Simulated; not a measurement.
# C₃H₉Ga: a changed input and its effect

System: C₃H₉Ga (GaH2(nPr)).
Method of the first run: RKS PBE0-D4/def2-TZVP.

The geometry comes from this level: PBE0-D4/def2-SVP. Text and figures count atoms from 1; the logs count them from 0 in places.

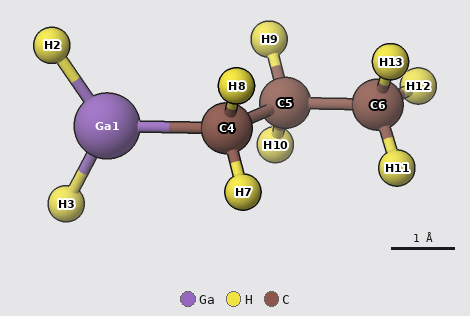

Fig. 1: The input geometry (ball-and-stick view, seen at a tilt; atoms are numbered from 1 in the order of the input). Sticks mark near contacts.

## Input file, the first run
```yaml
crystal:
  periodic: [false, false, false]
  atoms:
    - {symbol: Ga, position_ang: [1.160980, 1.955786, 0.772476]}
    - {symbol: H, position_ang: [2.737575, 1.983468, 0.798502]}
    - {symbol: H, position_ang: [0.382601, 3.324985, 0.687766]}
    - {symbol: C, position_ang: [0.174403, 0.240821, 0.775875]}
    - {symbol: C, position_ang: [-0.162122, -0.241999, -0.640417]}
    - {symbol: C, position_ang: [-0.929428, -1.558062, -0.660992]}
    - {symbol: H, position_ang: [-0.758026, 0.363956, 1.354137]}
    - {symbol: H, position_ang: [0.774199, -0.525374, 1.296495]}
    - {symbol: H, position_ang: [0.765221, -0.360448, -1.229956]}
    - {symbol: H, position_ang: [-0.754261, 0.525878, -1.170593]}
    - {symbol: H, position_ang: [-1.884631, -1.466262, -0.119199]}
    - {symbol: H, position_ang: [-1.155939, -1.882720, -1.689031]}
    - {symbol: H, position_ang: [-0.350562, -2.360018, -0.175051]}
basis:
  gaussian: {orbitals: def2-TZVP, initial_orbitals: start.molden}
hamiltonian: {xc: pbe0, dispersion: d4}
scf: {omitted_lower_state_checks: [starts]}
output: {orbitals: {seedname: orbitals}}
```

Command:
```bash
dft run in.yaml --threads 4 --pin off --events-out ev --progress --plain --max-ram 3916MiB
```

Hardware: 4 threads of Arm Neoverse V2, 23 GiB of memory available, shared host.

## Output (the first run)
```
Functional definition: PBE0
  parameter a = 0.25
  parameter kappa = 0.804
  parameter beta = 0.06672455060314922
  exchange = (1 - a)*pbe_x(kappa = kappa, mu = beta*pi^2/3) + a*exact_x
  correlation = pbe_c(beta = beta)
these checks for a lower state are left out or cut short: starts
1349 factors; their error is unknown
mean field evaluation 1: about -55623.5208 eV, gradient 1.2e2 eV
mean field evaluation 2: about -55625.3905 eV, gradient 2.3e0 eV
mean field evaluation 4: about -55625.5724 eV, gradient 4.7e-1 eV
mean field evaluation 8: about -55625.5727 eV, gradient 1.4e-5 eV
mean field -55625.57271257 eV, -2044.2020928195 hartree, gradient 1.4e-5 eV, S^2 0.000000; 0 other end points of the search recorded, 0 dependent functions left out
reference -55625.57275011 eV, -2044.2020941992 hartree; 29, 29 occupied and 166, 166 virtual orbitals, 1349 factors
Total energy: -55625.77301345 eV, -2044.2094537411 hartree
Checks for a lower state left out: starts
```

For the second run the input was changed thus:
```diff
-hamiltonian: {xc: pbe0, dispersion: d4}
+hamiltonian: {xc: {name: B3LYP}, dispersion: d4}
```

Predict how the results change.

The total energies belong to different models, so their difference says nothing on which is more stable or more accurate. The HOMO goes from −7.51 to −7.31 eV. The LUMO goes from −1.42 to −1.71 eV.

## Output (the second run)
```
Functional definition: B3LYP
  parameter a0 = 0.2
  parameter ax = 0.72
  parameter ac = 0.81
  exchange = (1 - a0 - ax)*slater_x + ax*b88_x + a0*exact_x
  correlation = (1 - ac)*vwn_rpa_c + ac*lyp_c
these checks for a lower state are left out or cut short: starts
1339 factors; their error is unknown
mean field evaluation 1: about -55638.1015 eV, gradient 7.0e0 eV
mean field evaluation 2: about -55638.1776 eV, gradient 6.0e-2 eV
mean field evaluation 4: about -55638.3002 eV, gradient 2.6e-4 eV
mean field -55638.30022542 eV, -2044.6698202897 hartree, gradient 1.8e-5 eV, S^2 0.000000; 0 other end points of the search recorded, 0 dependent functions left out
reference -55638.30054502 eV, -2044.6698320349 hartree; 29, 29 occupied and 166, 166 virtual orbitals, 1339 factors
Total energy: -55638.68149001 eV, -2044.6838315052 hartree
Checks for a lower state left out: starts
```

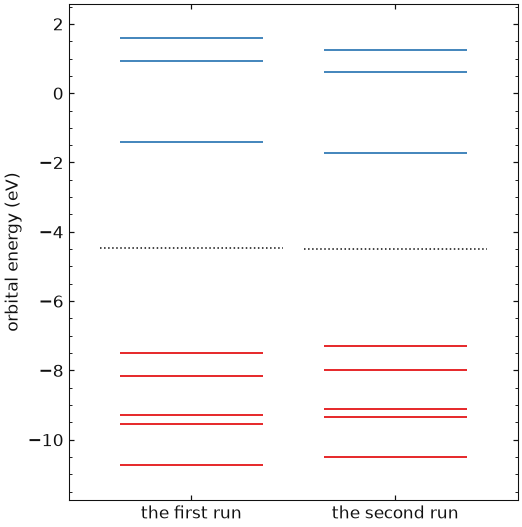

Fig. 2: The five highest filled and three lowest empty orbital energies of the two runs; the dotted lines part filled from empty levels. The HOMO–LUMO gap is 6.09 eV in the first run and 5.60 eV in the second run.

## The two runs side by side

```csv
quantity,the first run,the second run
outcome,converged,converged
total energy (hartree),−2044.209454,−2044.683832
HOMO (eV),−7.51,−7.31
LUMO (eV),−1.42,−1.71
basis functions,195,195
wall time (shared host),2.4 s,2.1 s
```
